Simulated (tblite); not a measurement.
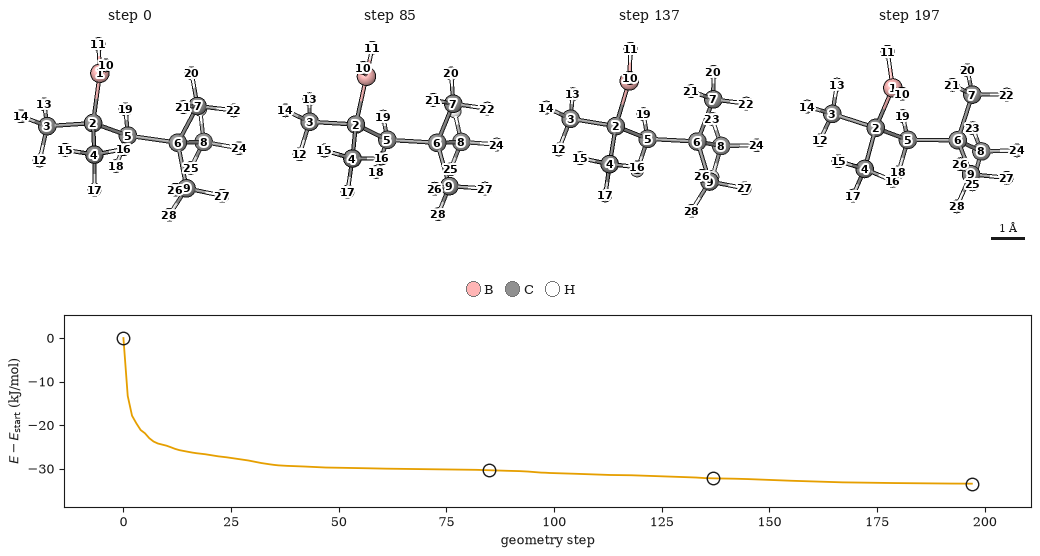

Frames of a relaxation of C8H19B, marked on the history of the run. A ball-and-stick model, seen at a tilt.

Computed with tblite 0.8.0, GFN2-xTB geometry optimisation, gas phase. 

### Describe the path.

Over 197 geometry steps the energy falls by 33.4 kJ/mol. The atom that moves furthest after the best rigid fit is H16 (1.10 Å). By element the largest moves are H 1.10 Å, B 0.75 Å, C 0.61 Å. Among the contacts that change: C4–H16 1.121 → 1.084 Å, C3–H14 1.118 → 1.088 Å, C5–C6 1.565 → 1.538 Å, C3–H12 1.113 → 1.090 Å. Among the angles between lasting bonds that change: C2–C5–C6 122.5° → 118.8°, C5–C6–C7 113.2° → 109.6°, H18–C5–H19 104.3° → 107.1°. Among other motions, groups turn about C2–C5 by about 30°. The run took 1.4 s on 1 thread of Arm Neoverse V2, on a shared host. From step 0 to 85: H11 moves most (0.44 Å), energy −30.3 kJ/mol. From step 85 to 137: H26 moves most (0.50 Å), energy −1.86 kJ/mol. From step 137 to 197: H10 moves most (0.62 Å), energy −1.22 kJ/mol.

```json
{"step": "0", "E − E(0), kJ/mol": "0.00"}
{"step": "1", "E − E(0), kJ/mol": "-13.29"}
{"step": "2", "E − E(0), kJ/mol": "-17.82"}
{"step": "3", "E − E(0), kJ/mol": "-19.57"}
{"step": "4", "E − E(0), kJ/mol": "-21.11"}
{"step": "5", "E − E(0), kJ/mol": "-21.86"}
{"step": "6", "E − E(0), kJ/mol": "-22.98"}
{"step": "7", "E − E(0), kJ/mol": "-23.75"}
{"step": "8", "E − E(0), kJ/mol": "-24.21"}
{"step": "9", "E − E(0), kJ/mol": "-24.44"}
{"step": "10", "E − E(0), kJ/mol": "-24.71"}
{"step": "20", "E − E(0), kJ/mol": "-26.82"}
{"step": "30", "E − E(0), kJ/mol": "-28.30"}
{"step": "40", "E − E(0), kJ/mol": "-29.40"}
{"step": "49", "E − E(0), kJ/mol": "-29.76"}
{"step": "59", "E − E(0), kJ/mol": "-29.95"}
{"step": "69", "E − E(0), kJ/mol": "-30.07"}
{"step": "79", "E − E(0), kJ/mol": "-30.19"}
{"step": "89", "E − E(0), kJ/mol": "-30.47"}
{"step": "99", "E − E(0), kJ/mol": "-30.97"}
{"step": "108", "E − E(0), kJ/mol": "-31.26"}
{"step": "118", "E − E(0), kJ/mol": "-31.50"}
{"step": "128", "E − E(0), kJ/mol": "-31.84"}
{"step": "138", "E − E(0), kJ/mol": "-32.21"}
{"step": "148", "E − E(0), kJ/mol": "-32.49"}
{"step": "158", "E − E(0), kJ/mol": "-32.84"}
{"step": "167", "E − E(0), kJ/mol": "-33.12"}
{"step": "177", "E − E(0), kJ/mol": "-33.26"}
{"step": "187", "E − E(0), kJ/mol": "-33.36"}
{"step": "197", "E − E(0), kJ/mol": "-33.43"}
```
